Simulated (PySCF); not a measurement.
Atomic calculation for La²⁺

System: La²⁺, configuration 1s2 2s2 2p6 3s2 3p6 3d10 4s2 4p6 4d10 5s2 5p6 6s1, multiplicity 2.
Method: unrestricted TPSS, cc-pVDZ-X2C, spin-free X2C-1e, Gaussian nucleus (PySCF).

Output (extracts):
```
damping factor = 0
level_shift factor = 0
DIIS = <class 'pyscf.scf.diis.CDIIS'>
diis_start_cycle = 1
diis_space = 10
diis_damp = 0
SCF conv_tol = 1e-09
SCF conv_tol_grad = None
number electrons alpha = 28  beta = 27
XC functionals = TPSS
    J. Tao, J. P. Perdew, V. N. Staroverov, and G. E. Scuseria.,  Phys. Rev. Lett. 91, 146401 (2003)
    J. P. Perdew, J. Tao, V. N. Staroverov, and G. E. Scuseria.,  J. Chem. Phys. 120, 6898 (2004)
    J. Tao, J. P. Perdew, V. N. Staroverov, and G. E. Scuseria.,  Phys. Rev. Lett. 91, 146401 (2003)
    J. P. Perdew, J. Tao, V. N. Staroverov, and G. E. Scuseria.,  J. Chem. Phys. 120, 6898 (2004)
cycle= 1 E= -8491.4331477029  delta_E= -0.00445  |g|= 0.0156  |ddm|= 0.479
cycle= 2 E= -8491.43322682211  delta_E= -7.91e-05  |g|= 0.00802  |ddm|= 0.0609
cycle= 3 E= -8491.43324498219  delta_E= -1.82e-05  |g|= 0.00119  |ddm|= 0.0218
cycle= 4 E= -8491.43324518592  delta_E= -2.04e-07  |g|= 2.23e-05  |ddm|= 0.00143
cycle= 5 E= -8491.43324518619  delta_E= -2.69e-10  |g|= 8.34e-07  |ddm|= 8.17e-05
converged SCF energy = -8491.43324518619  <S^2> = 0.75013289  2S+1 = 2.0001329
```

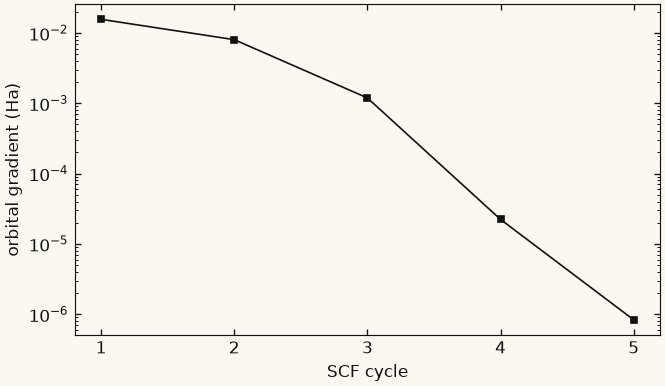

**Figure 1.** Convergence: orbital gradient against the SCF cycle. The residual falls at every step. It goes from 0.016 to 8.3×10⁻⁷ in 5 steps.

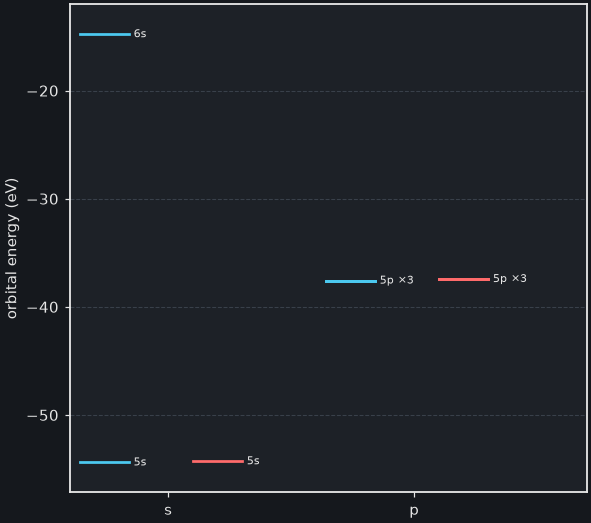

**Figure 2.** Orbital energies of the mean field, from the top down to −54.4 eV, by angular momentum, α spin at the left of each column and β at the right; ×n counts the orbitals under one label. Empty levels that the record names by l alone aren't drawn. The highest filled orbital is 6s α at −14.8 eV, the lowest empty one f α at −19.5 eV.

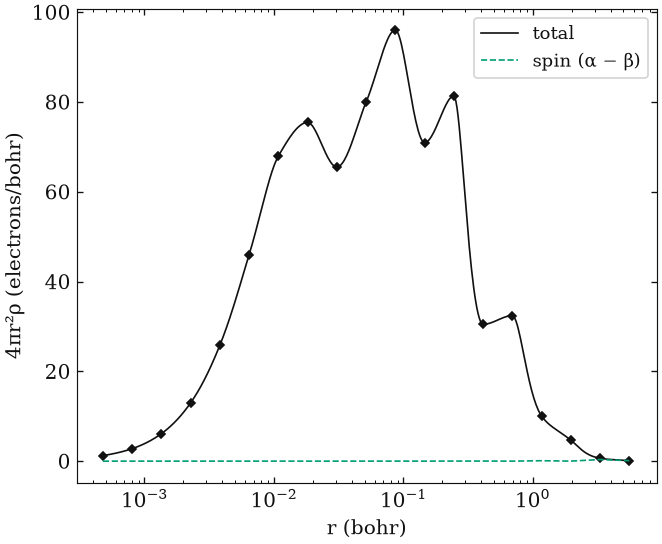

**Figure 3.** Spherically averaged radial density 4πr²ρ of the mean field and its spin part; markers are the stored points, which are sparse, and the line is a monotone interpolation between them. The largest stored value is 96.0 electrons/bohr at r = 0.087 bohr. Root-mean-square radii of the shells: 4s 0.695, 4p 0.739, 4d 0.827, 5s 1.64, 5p 1.88, 6s 4.02 bohr.

Input:
```python
from pyscf import gto, scf, dft, mp, cc
import basis_set_exchange as bse
mol = gto.M(atom="La 0 0 0", charge=2, spin=1, symmetry="D2h",
            basis=gto.basis.parse(bse.get_basis("cc-pVDZ-X2C", elements=["La"], fmt="nwchem", header=False)),
            nucmod="G")
mf = dft.UKS(mol, xc="TPSS").sfx2c1e()
mf.irrep_nelec = {'Ag': (10, 9), 'B1g': (2, 2), 'B2g': (2, 2), 'B3g': (2, 2), 'B1u': (4, 4), 'B2u': (4, 4), 'B3u': (4, 4)}
mf.kernel()
```

The script is an equivalent of what the driver set up; the driver started from orbitals of its own, so the log can be shorter than this script's would be, and it computed the properties (radii, ⟨L²⟩, response) afterwards. It held the occupations shell by shell, which the script's counts by irreducible representation don't always enforce.

Launched within a batch (the task file carries these settings):
```bash
OMP_NUM_THREADS=1 python <driver script> TASK.json OUT
```

Summary:

- outcome: converged
- total energy: −8491.4332 hartree
- ⟨S²⟩: 0.750
- SCF iterations: 5
- hardware: 1 CPU thread, shared host
- CPU time: 9.5 s (integrals apart)

Notes:

The driver held the occupations shell by shell, and empty f levels lie below the filled 6s. Radii and densities are those of the two-component orbitals, without the picture-change correction, so the innermost s shells come out slightly too small (about 1 % for 1s near Z = 40, more for heavier atoms). This is not the ground configuration of the species.
